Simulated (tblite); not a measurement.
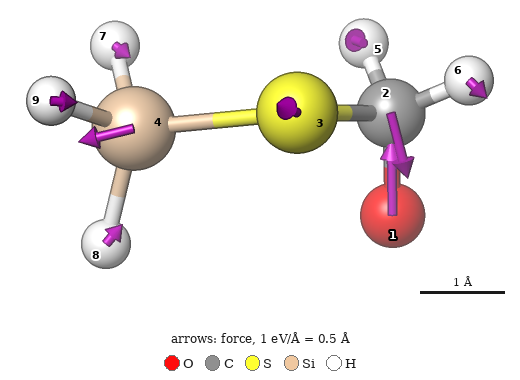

Starting geometry of CH₅OSSi (multiplicity 2) with the computed forces as purple arrows. A ball-and-stick model, seen from a free direction.

These are results of tblite, GFN2-xTB geometry optimisation, gas phase, not measurements. 

Q: What follows when this structure is relaxed?

A: It isn't relaxed: the largest force vector, on O1, is 1.87 eV/Å. The final displacements have little in common with the starting forces (cosine between the two patterns 0.18). After 139 geometry steps the energy has fallen by 50.4 kcal/mol. The largest move after the best rigid fit is that of O1, 2.01 Å. Largest moves by element: O 2.01 Å, H 1.20 Å, S 0.99 Å, Si 0.51 Å, C 0.43 Å. Among the contacts that change: O1–Si4 3.446 → 1.634 Å, S3–Si4 2.153 → 3.199 Å, C2–S3 1.839 → 1.795 Å, O1–C2 1.321 → 1.365 Å. New bonds form, among them: O1–Si4 (3.45 → 1.63 Å). Bonds break, among them: S3–Si4 (2.15 → 3.20 Å). Among the angles between lasting bonds that change: O1–C2–H5 120.6° → 109.8°, H7–Si4–H9 105.8° → 114.3°, O1–C2–H6 117.6° → 109.9°.

Timing: the GFN2-xTB geometry optimisation behind this (9 atoms in its input) needed 0.36 s of wall time on one thread of AMD EPYC 9B45, with a peak memory of 0.18 GiB. The host was shared with other jobs.
